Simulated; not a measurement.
# Scatterers in a linear Sn chain

Wanted: T(E), conductance and thermopower of the chain with each of a few defects.

Main program and level: unnamed code; DFT LDA, plane waves, PAW; relaxation of a chain's period, in the first sound run; inputs show where later runs differ.

## 1. The starting structure

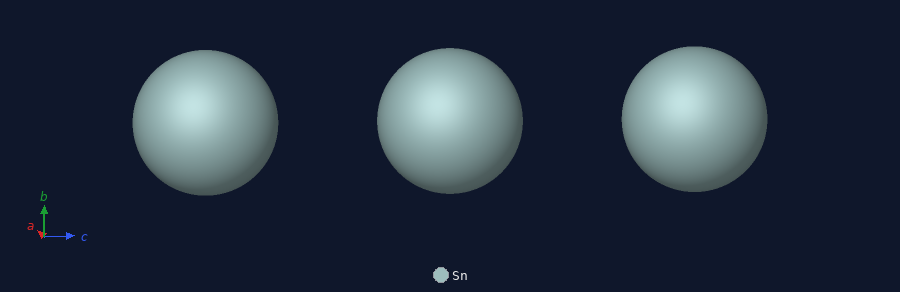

The cell as given, from the side, with the c axis across the page (tin teal). 1×1×2 cells are drawn. Some periodic images of atoms are drawn too.

The cell holds 1 atom: 1 Sn. Its edges and angles: a = 7.500 Å, b = 7.500 Å, c = 2.585 Å, α = 90.0°, β = 90.0°, γ = 90.0°. Vacuum lies along a and b. The structure's axis is c.

## 2. Relaxing the period

Band widths follow the bond lengths, so the chain is relaxed first. The atoms and the third cell vector are free; the box across stays fixed as vacuum. Moments are seeded so that a magnetic state can form if it lies lower. A Fermi-Dirac smearing is set since the result may be a metal. The pressure printed is a third of the stress's trace over the whole box, vacuum included; only the stress along the axis is relaxed.

input.yaml reads:

```yaml
crystal:
  lattice:
    - [7.5, 0.0, 0.0]
    - [0.0, 7.5, 0.0]
    - [0.0, 0.0, 2.5854]
  atoms:
    - { symbol: Sn, position: [0.5, 0.5, 0.0], spin: 0.5 }
magnetization:
  spin_polarized: true
kpoints:
  mp_grid: { grid: [1, 1, 31] }
scf:
  occupations: { method: fermi_dirac, width: 0.05 }
hamiltonian:
  xc: lda
relax:
  cell: { fix: [a, b, alpha, beta, gamma] }
  max_steps: 60
```

Launch:

```console
dft run input.yaml --threads 4 --pin off --max-ram 8192MiB --backend cpu --events-out ev --progress --plain --runs-dir out
```

Numbers of over 12 decimals in the logs are rounded to 6 here.

The program printed:

```text
Engine: dft, aarch64-unknown-linux-gnu
Pseudopotentials: kind: paw
Pseudopotential: Sn, paw, valence charge 14, recommended cutoff 420 eV (normal), Sn.paw
Functional definition: SPW92
  exchange = slater_x
  correlation = pw_c
Crystal: 1 atoms, lattice volume = 145.429 Å³
Basis set: ecut = 420 eV, 2857 PW (Γ)
Bands: 12, of which v1, the nominal top of the filled ones, is band 7 counted from 1 (6 counted from 0)
Symmetry: 16 space group operations
Space group: P4/mmm (ITA 123), of the structure as read, at distance tolerance 5.3e-5 Å
Magnetic group: BNS 123.339 (UNI 999), of the structure as read, at distance tolerance 5.3e-5 Å
k-points: 16 of 31
Non-local potential: Sn, projectors of the file, l = 0: 2, l = 1: 2, l = 2: 2, l = 3: 2
PAW form: soft (Blöchl's): semilocal exchange-correlation on the pseudo side does not see the compensation charge
PAW frozen core: Sn, regenerated for the run's functional, and the local potential with it (the file was generated under x = pbe(κ = 0.804, μ = 0.219515), c = pbe(β = 0.066725))
PAW one-centre angular grid: Sn, 590 points (default); XC on 64 Gauss nodes
Initial density: superposition of atomic densities (neutral atoms: chi_scale 0, normalization atom)
Starting moments: Σ|m| = 0.5 μB on 1 of 1 site
Initial wavefunctions: pseudopotential atomic-orbital guess
Functional: x = slater, c = lda
iter 1 solved again at ethr=1.44e-3 eV; its pass at ethr=3.10e-3 eV (dr2=2.02e-1 eV) is discarded
SCF iter   1: F=—  HF=-5877.897888 eV  |F-HF|=—  |Δ(HF+E_count)|=         —  Δρ=1.27e-2 (↑1.27e-2 ↓1.07e-2)  dr2=2.04e-1  dr2_m=1.57e-1  M=0.052 μB ∫|m|=0.052 μB  β_m=0.30  ethr=1.44e-3  ⟨swp⟩=1.0  Hψ=3431  notcnv=0
preconditioner: auto → none  [insulator: Δε(μ)=0.207 eV  Ē_g=9.017 eV  σ=0.050 eV  W_gap=0.53  n_scr=12 (ndim 8)  ℏωp=6.2 eV  f_vac=0.606  D(μ)=0.88/eV (n_scr^D=4)  ε∞_Penn≈1.5]
SCF iter   2: F=—  HF=-5877.850724 eV  |F-HF|=—  |Δ(HF+E_count)|=   4.72e-2  Δρ=8.62e-3 (↑8.62e-3 ↓7.58e-3)  dr2=6.74e-2  dr2_m=7.87e-2  M=0.041 μB ∫|m|=0.041 μB  β_m=0.30  ethr=1.44e-3  ⟨swp⟩=2.0  Hψ=455  notcnv=0
SCF iter   3: F=—  HF=-5877.830848 eV  |F-HF|=—  |Δ(HF+E_count)|=   1.99e-2  Δρ=5.57e-3 (↑5.32e-3 ↓5.57e-3)  dr2=6.02e-4  dr2_m=3.93e-2  M=0.033 μB ∫|m|=0.033 μB  β_m=0.30  ethr=4.82e-4  ⟨swp⟩=3.1  Hψ=752  notcnv=0
SCF iter   4: F=—  HF=-5877.834663 eV  |F-HF|=—  |Δ(HF+E_count)|=   3.81e-3  Δρ=3.90e-3 (↑3.79e-3 ↓3.90e-3)  dr2=1.32e-4  dr2_m=1.97e-2  M=0.027 μB ∫|m|=0.027 μB  β_m=0.30  ethr=4.30e-6  ⟨swp⟩=2.2  Hψ=540  notcnv=0
SCF iter   5: F=—  HF=-5877.836630 eV  |F-HF|=—  |Δ(HF+E_count)|=   1.97e-3  Δρ=2.73e-3 (↑2.71e-3 ↓2.73e-3)  dr2=1.93e-6  dr2_m=9.85e-3  M=0.021 μB ∫|m|=0.021 μB  β_m=0.30  ethr=9.42e-7  ⟨swp⟩=2.8  Hψ=608  notcnv=0
SCF iter   6: F=—  HF=-5877.837591 eV  |F-HF|=—  |Δ(HF+E_count)|=   9.61e-4  Δρ=1.93e-3 (↑1.93e-3 ↓1.92e-3)  dr2=2.17e-7  dr2_m=4.94e-3  M=0.017 μB ∫|m|=0.017 μB  β_m=0.30  ethr=1.38e-8  ⟨swp⟩=2.1  Hψ=624  notcnv=0
SCF iter   7: F=—  HF=-5877.838091 eV  |F-HF|=—  |Δ(HF+E_count)|=   5.00e-4  Δρ=1.36e-3 (↑1.36e-3 ↓1.36e-3)  dr2=1.86e-8  dr2_m=2.48e-3  M=0.014 μB ∫|m|=0.014 μB  β_m=0.30  ethr=7.14e-10  ⟨swp⟩=5.1  Hψ=1294  notcnv=0
Mixer restart at iter 7: flushing history
spin-set hold released at iteration 7 (site moments contracting): the magnetisation degrees of freedom join the quasi-Newton model from the next iteration; the mixer history was flushed
SCF iter   8: F=—  HF=-5877.838354 eV  |F-HF|=—  |Δ(HF+E_count)|=   2.63e-4  Δρ=9.68e-4 (↑9.68e-4 ↓9.67e-4)  dr2=8.02e-9  dr2_m=1.25e-3  M=0.011 μB ∫|m|=0.011 μB  β_m=0.65  ethr=1.33e-10  ⟨swp⟩=5.0  Hψ=1260  notcnv=0
SCF iter   9: F=—  HF=-5877.838660 eV  |F-HF|=—  |Δ(HF+E_count)|=   3.06e-4  Δρ=3.35e-5 (↑3.34e-5 ↓3.35e-5)  dr2=7.90e-10  dr2_m=1.49e-6  M=0.002 μB ∫|m|=0.002 μB  β_m=0.82  ethr=5.73e-11  ⟨swp⟩=5.3  Hψ=1312  notcnv=0
SCF iter  10: F=—  HF=-5877.838665 eV  |F-HF|=—  |Δ(HF+E_count)|=   4.58e-6  Δρ=1.51e-5 (↑1.51e-5 ↓1.51e-5)  dr2=2.99e-10  dr2_m=3.04e-7  M=0.001 μB ∫|m|=0.001 μB  β_m=0.91  ethr=5.64e-12  ⟨swp⟩=5.0  Hψ=1217  notcnv=0
SCF iter  11: F=—  HF=-5877.838666 eV  |F-HF|=—  |Δ(HF+E_count)|=   1.20e-6  Δρ=8.73e-7 (↑7.67e-7 ↓8.73e-7)  dr2=1.68e-9  dr2_m=5.47e-10  M=0.000 μB ∫|m|=0.000 μB  β_m=0.93  ethr=2.14e-12  ⟨swp⟩=4.8  Hψ=1142  notcnv=0
SCF iter  12: F=-5877.838666 eV  HF=-5877.838666 eV  |F-HF|=1.44e-9  |Δ(HF+E_count)|=   2.07e-9  Δρ=4.49e-7 (↑4.49e-7 ↓4.38e-7)  dr2=1.19e-9  dr2_m=7.35e-12  M=0.000 μB ∫|m|=0.000 μB  ethr=2.14e-12  ⟨swp⟩=3.4  Hψ=976  notcnv=0
WARN: the starting moments were not kept: the SCF closed with an absolute magnetisation of 5.1e-6 μB, where they sum to 0.5 μB in size (1 site). That is at most 0.1 of that sum. Measured as dr2_m measures the in/out step, that magnetisation stands 1.7e-12 eV from none, at or under the dr2_threshold of 1.0e-7 eV: it is no larger than a step whose dr2_m would equal this threshold. The system may hold no moment; this SC [...]
SCF 1 converged in 12 iterations: F = -5877.838666 eV  dr2 = 1.19e-9
  greatest PAW one-centre occupation: 0.992 electrons in one spin orbital (limit 2), on the Sn atom at site 0 (counted from 0), in its partial waves of l = 2
relax step   1: F+E_penalty+E_count = -5877.83866579 eV  Δ(F+E_penalty+E_count) = +0.000e0 eV  max|allowed force component| = 0.000e0 eV/Å  Δτ_max = 0.0000 Å  P = +0.871 GPa  Ω = 145.429 Å³  fix = [a, b, alpha, beta, gamma]  reactions: a +0.239, b +0.239 GPa  (12 SCF iters, dr2 threshold 1.00e-7 eV, accepted)
Crystal: 1 atoms, lattice volume = 150.648 Å³
Basis set: ecut = 420 eV, 3009 PW (Γ)
Initial density: handed on by an earlier stage of this run
Starting moments: Σ|m| = 0.5 μB on 1 of 1 site; this step starts from the density that it was given
Initial wavefunctions: those handed on with the density
iter 1 solved again at ethr=3.13e-5 eV; its pass at ethr=3.10e-3 eV (dr2=4.39e-3 eV) is discarded
SCF iter   1: F=—  HF=-5877.865047 eV  |F-HF|=—  |Δ(HF+E_count)|=         —  Δρ=7.77e-4 (↑6.96e-4 ↓7.77e-4)  dr2=4.91e-3  dr2_m=1.40e-4  M=-0.003 μB ∫|m|=0.003 μB  β_m=0.30  ethr=3.13e-5  ⟨swp⟩=2.1  Hψ=3269  notcnv=0
preconditioner: auto → none  [insulator: Δε(μ)=0.172 eV  Ē_g=8.475 eV  σ=0.050 eV  W_gap=0.63  n_scr=12 (ndim 8)  ℏωp=6.1 eV  f_vac=0.633  D(μ)=1.24/eV (n_scr^D=8)  ε∞_Penn≈1.5]
SCF iter   2: F=—  HF=-5877.863699 eV  |F-HF|=—  |Δ(HF+E_count)|=   1.35e-3  Δρ=4.59e-4 (↑4.33e-4 ↓4.59e-4)  dr2=1.43e-3  dr2_m=6.96e-5  M=-0.003 μB ∫|m|=0.003 μB  β_m=0.48  ethr=3.13e-5  ⟨swp⟩=1.2  Hψ=406  notcnv=0
[...]
iter 4 did not close the SCF: its close was put off for a magnetic moment that had not settled (scf_convergence_deferred on its scf_iter line)
SCF iter   4: F=-5877.864082 eV  HF=-5877.864082 eV  |F-HF|=2.35e-9  |Δ(HF+E_count)|=   5.53e-8  Δρ=1.40e-6 (↑1.40e-6 ↓1.13e-6)  dr2=1.54e-9  dr2_m=1.58e-9  M=0.000 μB ∫|m|=0.000 μB  β_m=0.64  ethr=5.80e-10  ⟨swp⟩=2.2  Hψ=1240  notcnv=0
iter 5 did not close the SCF: its close was put off for a magnetic moment that had not settled (scf_convergence_deferred on its scf_iter line)
SCF iter   5: F=-5877.864082 eV  HF=-5877.864082 eV  |F-HF|=4.41e-10  |Δ(HF+E_count)|=   3.01e-9  Δρ=4.31e-7 (↑4.31e-7 ↓4.19e-7)  dr2=3.04e-11  dr2_m=2.36e-10  M=0.000 μB ∫|m|=0.000 μB  β_m=0.82  ethr=1.10e-11  ⟨swp⟩=1.2  Hψ=1117  notcnv=0
SCF iter   6: F=-5877.864082 eV  HF=-5877.864082 eV  |F-HF|=2.73e-11  |Δ(HF+E_count)|=  6.69e-10  Δρ=8.73e-8 (↑8.44e-8 ↓8.73e-8)  dr2=3.54e-13  dr2_m=1.00e-11  M=0.000 μB ∫|m|=0.000 μB  ethr=1.00e-12  ⟨swp⟩=1.0  Hψ=1110  notcnv=0
the starting moments were not kept: the SCF closed with an absolute magnetisation of 8.0e-6 μB, where they sum to 0.5 μB in size (1 site). That is at most 0.1 of that sum. Measured as dr2_m measures the in/out step, that magnetisation stands 4.3e-12 eV from none, at or under the dr2_threshold of 1.0e-7 eV: it is no larger than a step whose dr2_m would equal this threshold.
SCF 3 converged in 6 iterations: F = -5877.864082 eV  dr2 = 3.54e-13
relax step   3: F+E_penalty+E_count = -5877.86408156 eV  Δ(F+E_penalty+E_count) = -8.242e-4 eV  max|allowed force component| = 0.000e0 eV/Å  Δτ_max = 0.0000 Å  P = +0.115 GPa  Ω = 150.050 Å³  energy of the carried Pulay correction = -2.683e-4 eV  fix = [a, b, alpha, beta, gamma]  reactions: a +0.242, b +0.242 GPa  (6 SCF iters, dr2 threshold 1.00e-7 eV, accepted)
[...]
relax step   4: F+E_penalty+E_count = -5877.86427747 eV  Δ(F+E_penalty+E_count) = -1.959e-4 eV  max|allowed force component| = 0.000e0 eV/Å  Δτ_max = 0.0000 Å  P = +0.181 GPa  Ω = 149.458 Å³  energy of the carried Pulay correction = -2.341e-4 eV  fix = [a, b, alpha, beta, gamma]  reactions: a +0.242, b +0.242 GPa  (7 SCF iters, dr2 threshold 4.71e-8 eV, accepted)
[...]
relax step   5: F+E_penalty+E_count = -5877.86429645 eV  Δ(F+E_penalty+E_count) = -1.899e-5 eV  max|allowed force component| = 0.000e0 eV/Å  Δτ_max = 0.0000 Å  P = +0.159 GPa  Ω = 149.636 Å³  energy of the carried Pulay correction = -2.444e-4 eV  fix = [a, b, alpha, beta, gamma]  reactions: a +0.242, b +0.242 GPa  (6 SCF iters, dr2 threshold 8.75e-9 eV, accepted)
Initial wavefunctions: pseudopotential atomic-orbital guess (no wavefunctions were taken with the density)
iter 1 solved again at ethr=7.33e-7 eV; its pass at ethr=3.10e-3 eV (dr2=1.03e-4 eV) is discarded
SCF iter   1: F=—  HF=-5877.864539 eV  |F-HF|=—  |Δ(HF+E_count)|=         —  Δρ=1.06e-5 (↑1.06e-5 ↓1.06e-5)  dr2=1.30e-7  dr2_m=3.42e-12  M=-0.000 μB ∫|m|=0.000 μB  β_m=0.30  ethr=7.33e-7  ⟨swp⟩=3.2  Hψ=3742  notcnv=0
eigensolver tolerance schedule: the retry pair's looser diagonalisation over-reported the residual by 789.28 of it (diagonalisation noise at 0.23 of the residual, at the tolerance the schedule requests for it); recorded, not acted on — ethr = c·dr2/N_el stays at c = 1.0e-1
preconditioner: auto → none  [insulator: Δε(μ)=0.217 eV  Ē_g=8.564 eV  σ=0.050 eV  W_gap=0.70  n_scr=12 (ndim 8)  ℏωp=6.1 eV  f_vac=0.629  D(μ)=1.14/eV (n_scr^D=4)  ε∞_Penn≈1.5]
SCF iter   2: F=—  HF=-5877.864539 eV  |F-HF|=—  |Δ(HF+E_count)|=   2.30e-8  Δρ=7.26e-6 (↑7.26e-6 ↓7.26e-6)  dr2=5.37e-8  dr2_m=2.13e-12  M=-0.000 μB ∫|m|=0.000 μB  β_m=0.56  ethr=9.27e-10  ⟨swp⟩=2.3  Hψ=602  notcnv=0
SCF iter   3: F=—  HF=-5877.864539 eV  |F-HF|=—  |Δ(HF+E_count)|=   4.67e-8  Δρ=9.38e-7 (↑9.34e-7 ↓9.38e-7)  dr2=9.13e-10  dr2_m=3.27e-13  M=-0.000 μB ∫|m|=0.000 μB  β_m=0.62  ethr=3.83e-10  ⟨swp⟩=2.9  Hψ=616  notcnv=0
SCF iter   4: F=—  HF=-5877.864539 eV  |F-HF|=—  |Δ(HF+E_count)|=   1.30e-9  Δρ=9.13e-8 (↑9.10e-8 ↓9.13e-8)  dr2=3.86e-11  dr2_m=6.91e-14  M=-0.000 μB ∫|m|=0.000 μB  β_m=0.56  ethr=6.52e-12  ⟨swp⟩=3.0  Hψ=618  notcnv=0
SCF iter   5: F=-5877.864539 eV  HF=-5877.864539 eV  |F-HF|=4.55e-12  |Δ(HF+E_count)|=  8.19e-12  Δρ=3.76e-8 (↑3.68e-8 ↓3.76e-8)  dr2=2.41e-12  dr2_m=3.57e-14  M=-0.000 μB ∫|m|=0.000 μB  ethr=1.00e-12  ⟨swp⟩=5.4  Hψ=1404  notcnv=0
the starting moments were not kept: the SCF closed with an absolute magnetisation of 4.2e-7 μB, where they sum to 0.5 μB in size (1 site). That is at most 0.1 of that sum. Measured as dr2_m measures the in/out step, that magnetisation stands 1.2e-14 eV from none, at or under the dr2_threshold of 1.0e-11 eV: it is no larger than a step whose dr2_m would equal this threshold.
SCF 6 converged in 5 iterations: F = -5877.864539 eV  dr2 = 2.41e-12
relax step   6: F+E_penalty+E_count = -5877.86453891 eV  Δ(F+E_penalty+E_count) = -2.425e-4 eV  max|allowed force component| = 0.000e0 eV/Å  Δτ_max = 0.0000 Å  P = +0.159 GPa  Ω = 149.636 Å³  fix = [a, b, alpha, beta, gamma]  reactions: a +0.242, b +0.242 GPa  stress off target by 6.30e-3 GPa on what of the cell is left free  SCF on the basis re-selected at this cell (its energy is not comparable with the rows above)  (5 SCF iters)
basis re-selected at this cell: Δ(F+E_penalty+E_count) = -2.425e-4 eV, ΔP = -0.001 GPa vs the last step (what re-selecting the basis moved, of the pressure what is left beyond the Pulay correction that the steps carried, after the strain that the cell walked since its last selection, with what the two solves' SCF thresholds leave and, on support functions, any second-order correction that the steps lacked; it is no measure of the basis error at this ecutwfc). This SCF's stress stands 6.30e-3 GPa from its target on what of the cell is left free (relax.cell.stress_tol is 5.00e-2 GPa) and its largest allowed force component is 0.00e0 eV/Å (relax.f_tol is 1.00e-2 eV/Å): [rest of the remark cut]
SCF converged after 5 iterations
Magnetization: -0.0000 μB (7.0000 up, 7.0000 down)
Absolute magnetization: 0.0000 μB (∫|ρ↑−ρ↓|, with the PAW one-centre terms)
Spin contamination: 0.0000 ħ² per cell (⟨S²⟩ above its minimum at these occupations)
Per-site moments (μB) at R_I (Å): [(-1.0055697465452503e-7, 1.097333)]
Free energy (F): -5877.864539 eV
Harris-Foulkes:  -5877.864539 eV  (|F-HF|=4.55e-12)
Internal energy: -5877.855492 eV  (E = F + TS)
E sigma→0 (E₀):  -5877.860016 eV
Entropy (-TS):   -0.009047 eV (-9.047 meV/atom)
Fermi energy:    -1.935180 eV
--- Per-component energies (eV) ---
  E_band       = -254.880671
  E_kinetic    = 186.968978
  E_local      = -2540.308842  (includes V_loc(G=0)·N_el)
  E_nonlocal   = -28.182534
  E_hartree    = 1288.353542
  E_xc         = -377.680534
  E_vxc        = -96.730826  (∫ρ·V_xc dr)
  E_paw        = -3993.700944  (= ΣΔE_a)
  E_vpaw       = -353.334564  (= ΣTr[D̂ρ^β])
  E_aug_tail   = -0.000000  (compensation charges beyond the density's cutoff)
  E_ewald      = -413.730056
  E_core_change = 0.424898  (= ΣΔE_core)
  E_smearing   = -0.009047  (= −TS)
  E_closure    = -0.000000  (closes the sum)
  Σ components = -5877.864539   (vs F -5877.864539, Δ=0.00e0)
--- Forces (eV/Å), atoms counted from 1 ---
  atom   1  Sn     0.00000000     0.00000000     0.00000000
  max |Σ_I F_I| component: 5.68e-29 eV/Å
--- Stress (GPa, compression-positive) ---
        0.241520       0.000000       0.000000
        0.000000       0.241520       0.000000
        0.000000       0.000000      -0.006301
  P = ⅓ Tr σ = 0.1589 GPa (1.589 kbar)
--- Relaxed structure (5 steps of the walk, 5 accepted, 1 SCFs on fresh bases) ---
  F+E_penalty+E_count = -5877.86453891 eV   max|allowed force component| = 0.000e0 eV/Å   (the final SCF, on the basis selected at the relaxed cell)
  cell:  # Å, volume = 149.6363 Å³
    - [7.5, 0.0, 0.0]
    - [0.0, 7.5, 0.0]
    - [0.0, 0.0, 2.660202]
  atoms:
    - { symbol: Sn, position: [0.5, 0.5, 0.0] }
```

Run time: 4.9 s. Hardware: 4 threads of Arm Neoverse V2, shared host; peak memory 0.37 GiB.

Step by step:

| step | energy less that of the first step (eV) | largest force component (eV/Å) | pressure (GPa) | volume (Å³) |
| --- | --- | --- | --- | --- |
| 1 | 0.0000 | 0.0000 | 0.87 | 145.43 |
| 2 | -0.0246 | 0.0000 | 0.07 | 150.65 |
| 3 | -0.0254 | 0.0000 | 0.12 | 150.05 |
| 4 | -0.0256 | 0.0000 | 0.18 | 149.46 |
| 5 | -0.0256 | 0.0000 | 0.16 | 149.64 |
| 6* | -0.0259 | 0.0000 | 0.16 | 149.64 |

Relaxation steps marked * repeat the geometry before them on a plane-wave basis chosen anew for their cell, so energy and pressure can jump there.

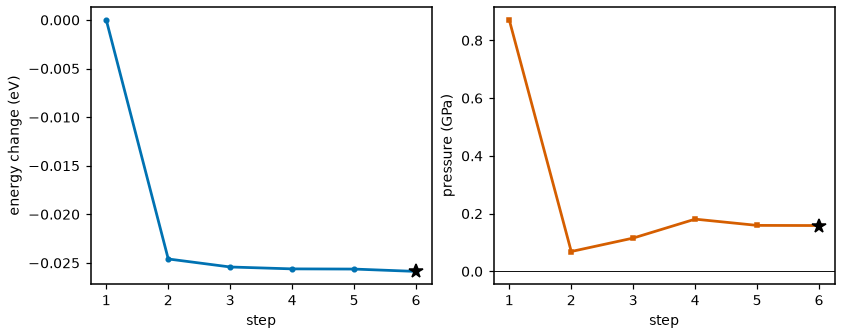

Energy and pressure along the relaxation. Stars mark steps on a basis chosen anew.

| cell as run | before | after | change |
| --- | --- | --- | --- |
| c (Å) | 2.585 | 2.660 | +2.9 % |

Final coordinates:

```
Sn
1.0
     7.50000    0.00000    0.00000
     0.00000    7.50000    0.00000
     0.00000    0.00000    2.66020
Sn
1
Direct
  0.50000 0.50000 0.00000
```

Numbers from this step:

* energy at zero smearing: -5877.8600 eV
* cell length along the wire: 2.660 Å

The cell's length comes to 2.660 Å with no moment.

[end of part 1 of 5]

[Logs are printed without paths, hosts, clocks, repeated set-up lines and the standing remarks that a program may print on its own settings, such as how far it seeks lower states.]

[Hosts, paths, dates, database ids (printed as entryN), source tags and the programs' standing remarks are cut or masked in the printed files.]
